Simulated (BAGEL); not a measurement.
# C3H3N+ (SMILES [CH2+][CH]C#N) at ROHF/def2-SVPD (density fitting with qzvpp-jkfit)

Aim: the vertical doublet–quartet gap of C3H3N+ at ROHF/def2-SVPD (density fitting with qzvpp-jkfit), from 2 runs. 

The results are computed with BAGEL 1.2.2.

3 further runs of the same task are left out: 1 that didn't finish, 2 set aside as unsound or not needed.

## Step 1: Starting point

The species is C3H3N+ (7 atoms), meant as a doublet with charge +1. As SMILES, `[CH2+][CH]C#N`. The shape is that of a GFN2-xTB optimisation. This is one conformer, not always the lowest.

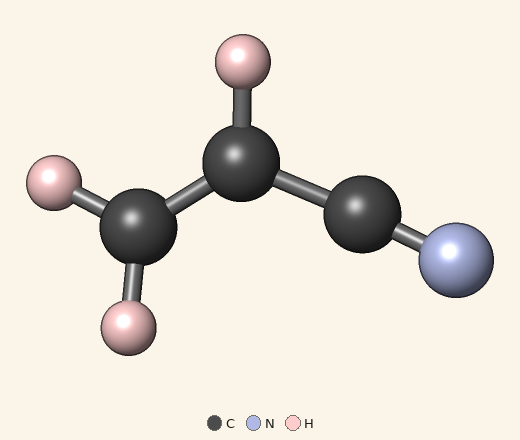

Viewed from a chosen angle; carbon dark grey, nitrogen light blue, hydrogen pink.

## Step 2: The energy at ROHF/def2-SVPD (density fitting with qzvpp-jkfit)

File input.json:

```json
{ "bagel" : [

{
  "title" : "molecule",
  "basis" : "def2-svpd.json",
  "df_basis" : "qzvpp-jkfit",
  "angstrom" : "true",
  "geometry" : [
    { "atom" : "C", "xyz" : [      -0.506250,       0.917780,      -0.035880 ] },
    { "atom" : "C", "xyz" : [       0.457630,       0.011940,      -0.095720 ] },
    { "atom" : "C", "xyz" : [       0.284180,      -1.380130,       0.083390 ] },
    { "atom" : "N", "xyz" : [       0.128440,      -2.474560,       0.362180 ] },
    { "atom" : "H", "xyz" : [      -0.399980,       1.910650,      -0.477810 ] },
    { "atom" : "H", "xyz" : [      -1.478480,       0.760950,       0.432980 ] },
    { "atom" : "H", "xyz" : [       1.514460,       0.253370,      -0.269140 ] }
  ]
},

{ "title" : "rohf", "charge" : 1, "nopen" : 1 },

{ "title" : "print", "file" : "orbitals.molden", "orbitals" : "true" }

]}
```

The basis set def2-SVPD is read from a file made from the Basis Set Exchange's data (not shown).

Command:

```console
$ BAGEL_NUM_THREADS=1 BAGEL input.json > input.out
```

The program printed:

```text
* using 1 threads per process

  ===============================================================
  ===============================================================

  *** Geometry ***

  { "atom" : "C", "xyz" : [     -0.956674,      1.734353,     -0.067803 ] },
  { "atom" : "C", "xyz" : [      0.864795,      0.022563,     -0.180885 ] },
  { "atom" : "C", "xyz" : [      0.537022,     -2.608068,      0.157584 ] },
  { "atom" : "N", "xyz" : [      0.242716,     -4.676241,      0.684421 ] },
  { "atom" : "H", "xyz" : [     -0.755853,      3.610605,     -0.902930 ] },
  { "atom" : "H", "xyz" : [     -2.793922,      1.437987,      0.818214 ] },
  { "atom" : "H", "xyz" : [      2.861915,      0.478800,     -0.508601 ] },

  Number of auxiliary basis functions:      356

  Since a DF basis is specified, we compute 2- and 3-index integrals:
    o Being stored without compression. Storage requirement is 0.031 GB

  Number of basis functions:      104
  Number of electrons      :       28

    * METHOD: MOLECULE                             0.16

  *** Open-shell HF ***

  === Nuclear Repulsion ===
    90.7743910402

      * DIIS with orbital gradients will be used.

  === ROHF iteration (def2-svpd.json) ===
      0       -169.10396091          0.03153024           0.09
      1       -169.17749039          0.02601005           0.09
      2       -169.18711469          0.02557701           0.08
      3       -169.26805456          0.00227567           0.09
      4       -169.27055663          0.00108096           0.09
      5       -169.27147044          0.00065559           0.09
      6       -169.27184714          0.00025026           0.09
      7       -169.27195441          0.00011532           0.08
      8       -169.27198231          0.00006687           0.08
      9       -169.27199447          0.00004628           0.09
     10       -169.27199431          0.00001924           0.08
     11       -169.27199639          0.00000814           0.08
     12       -169.27199760          0.00000399           0.09
     13       -169.27199818          0.00000221           0.09
     14       -169.27199834          0.00000123           0.09
     15       -169.27199839          0.00000079           0.08
     16       -169.27199845          0.00000037           0.08
     17       -169.27199846          0.00000018           0.09
     18       -169.27199846          0.00000011           0.09
     19       -169.27199846          0.00000005           0.08
     20       -169.27199846          0.00000003           0.09
     21       -169.27199846          0.00000002           0.08
     22       -169.27199846          0.00000001           0.09
     23       -169.27199846          0.00000000           0.09
    * SCF iteration converged.

    * S^2 (ROHF) is 0.7500

    * Permanent dipole moment:
           (    0.095412,    -2.550476,     0.370625) a.u.

    * METHOD: ROHF                                 2.18

    * METHOD: PRINT                                0.03

  ===============================================================
```

It took 2.5 s on 1 thread of Arm Neoverse V1, shared host; peak memory 0.1 GiB.

## Step 3: The quartet

File input.json:

```json
{ "bagel": [

{
  "title": "molecule",
  "basis": "def2-svpd.json",
  "df_basis": "qzvpp-jkfit",
  "angstrom": true,
  "geometry": [
    { "atom": "C", "xyz": [      -0.506250,       0.917780,      -0.035880 ] },
    { "atom": "C", "xyz": [       0.457630,       0.011940,      -0.095720 ] },
    { "atom": "C", "xyz": [       0.284180,      -1.380130,       0.083390 ] },
    { "atom": "N", "xyz": [       0.128440,      -2.474560,       0.362180 ] },
    { "atom": "H", "xyz": [      -0.399980,       1.910650,      -0.477810 ] },
    { "atom": "H", "xyz": [      -1.478480,       0.760950,       0.432980 ] },
    { "atom": "H", "xyz": [       1.514460,       0.253370,      -0.269140 ] }
  ]
},

{ "title": "rohf", "charge": 1, "nopen": 3 },

{ "title": "print", "file": "orbitals.molden", "orbitals": true }

]}
```

The basis set def2-SVPD is read from a file made from the Basis Set Exchange's data (not shown).

Command:

```console
$ BAGEL_NUM_THREADS=1 BAGEL input.json > input.out
```

The program printed:

```text
* using 1 threads per process

  ===============================================================
  ===============================================================

  *** Geometry ***

  { "atom" : "C", "xyz" : [     -0.956674,      1.734353,     -0.067803 ] },
  { "atom" : "C", "xyz" : [      0.864795,      0.022563,     -0.180885 ] },
  { "atom" : "C", "xyz" : [      0.537022,     -2.608068,      0.157584 ] },
  { "atom" : "N", "xyz" : [      0.242716,     -4.676241,      0.684421 ] },
  { "atom" : "H", "xyz" : [     -0.755853,      3.610605,     -0.902930 ] },
  { "atom" : "H", "xyz" : [     -2.793922,      1.437987,      0.818214 ] },
  { "atom" : "H", "xyz" : [      2.861915,      0.478800,     -0.508601 ] },

  Number of auxiliary basis functions:      356

  Since a DF basis is specified, we compute 2- and 3-index integrals:
    o Being stored without compression. Storage requirement is 0.031 GB

  Number of basis functions:      104
  Number of electrons      :       28

    * METHOD: MOLECULE                             0.16

  *** Open-shell HF ***

  === Nuclear Repulsion ===
    90.7743910402

      * DIIS with orbital gradients will be used.

  === ROHF iteration (def2-svpd.json) ===
      0       -168.90332218          0.02497258           0.09
      1       -168.98381015          0.02142507           0.08
      2       -169.01258799          0.01941486           0.09
      3       -169.08241160          0.00499264           0.08
      4       -169.10111706          0.00259760           0.08
      5       -169.10720972          0.00145497           0.09
      6       -169.10896416          0.00079902           0.09
      7       -169.10976528          0.00060602           0.09
      8       -169.11040022          0.00051032           0.09
      9       -169.11101896          0.00043656           0.09
     10       -169.11168246          0.00034006           0.08
     11       -169.11220937          0.00024000           0.08
     12       -169.11230137          0.00016321           0.08
     13       -169.11241369          0.00010335           0.08
     14       -169.11243186          0.00006746           0.08
     15       -169.11244286          0.00004977           0.09
     16       -169.11244694          0.00004453           0.08
     17       -169.11245201          0.00004310           0.09
     18       -169.11245428          0.00004268           0.09
     19       -169.11245978          0.00004253           0.09
     20       -169.11246125          0.00004248           0.09
     21       -169.11246260          0.00004233           0.08
     22       -169.11246133          0.00004144           0.09
     23       -169.11247096          0.00004072           0.08
     24       -169.11248517          0.00003996           0.09
     25       -169.11246213          0.00004493           0.09
     26       -169.11253923          0.00003865           0.09
[... 36 lines of this table left out ...]
     63       -169.11267254          0.00000007           0.08
     64       -169.11267278          0.00000004           0.09
     65       -169.11267269          0.00000002           0.09
     66       -169.11267267          0.00000002           0.09
     67       -169.11267269          0.00000002           0.09
     68       -169.11267267          0.00000002           0.09
     69       -169.11267267          0.00000001           0.09
     70       -169.11267268          0.00000001           0.08
     71       -169.11267267          0.00000001           0.08
     72       -169.11267267          0.00000001           0.08
     73       -169.11267267          0.00000001           0.09
     74       -169.11267268          0.00000001           0.09
     75       -169.11267268          0.00000001           0.09
    * SCF iteration converged.

    * S^2 (ROHF) is 3.7500

    * Permanent dipole moment:
           (   -0.346611,    -0.665590,     0.208783) a.u.

    * METHOD: ROHF                                 6.65

    * METHOD: PRINT                                0.03

  ===============================================================
```

Wall time 7.2 s (1 thread of Arm Neoverse V1, shared host); peak memory 0.1 GiB.

## Step 4: Outcome

Level: ROHF/def2-SVPD (density fitting with qzvpp-jkfit).

```
                                        quantity          value
                           doublet: total energy  -169.27200 Eh
                                   doublet: ⟨S²⟩          0.750
                           quartet: total energy  -169.11267 Eh
                                   quartet: ⟨S²⟩          3.750
vertical energy of the quartet above the doublet       4.335 eV
```

In words: At this shape the quartet lies 4.34 eV (418 kJ/mol) above the doublet.
